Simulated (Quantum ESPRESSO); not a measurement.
# Band structure of MoSe₂

A single layer of MoSe₂ with a hexagonal cell, 3.3 Å from its lowest to its highest nuclei, with a = 3.321 Å in the plane. These bands were calculated in Quantum ESPRESSO with the PBE functional (a plane-wave cutoff of 1415 eV). Dots are the computed points. Zero is the top of the valence band.

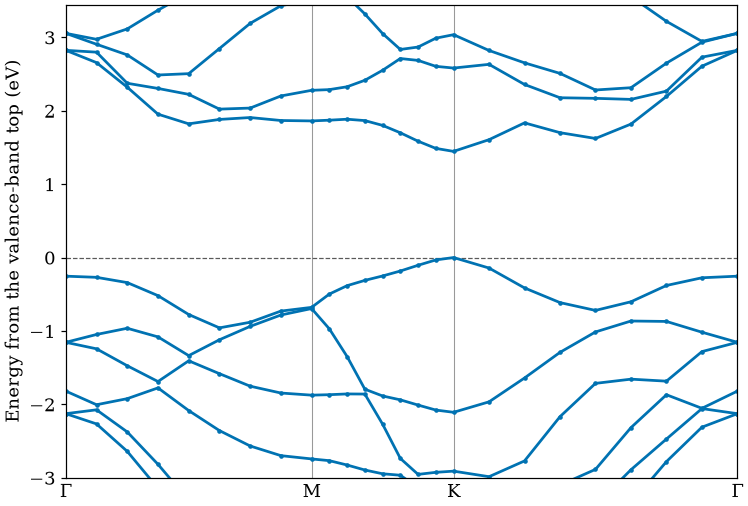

Both band edges lie at K on this path. The gap is 1.45 eV and direct on this path, to within 0.01 eV. PBE as a rule gives too small a gap, so the measured one is probably larger. Spin–orbit coupling isn't included.

| point | highest filled (eV) | lowest empty (eV) | difference (eV) |
| --- | --- | --- | --- |
| Γ | −0.25 | 2.82 | 3.08 |
| M | −0.68 | 1.86 | 2.54 |
| K | 0.00 | 1.45 | 1.45 |

Measured cost of this study's runs, whether or not they are used above (Quantum ESPRESSO's pw.x, PBE, MoSe2, 3 atoms, cutoff 104 Ry), all on 8 MPI ranks of Arm Neoverse V2, shared host:

| run | k-mesh | wall time |
| --- | --- | --- |
| SCF | 12×12×1 | 39 s |
| bands at fixed density | – | 11 s |

Each time is that of one step. Some steps read the files of earlier runs, which need not all be listed here.

[This study's Quantum ESPRESSO runs used version 7.5.]
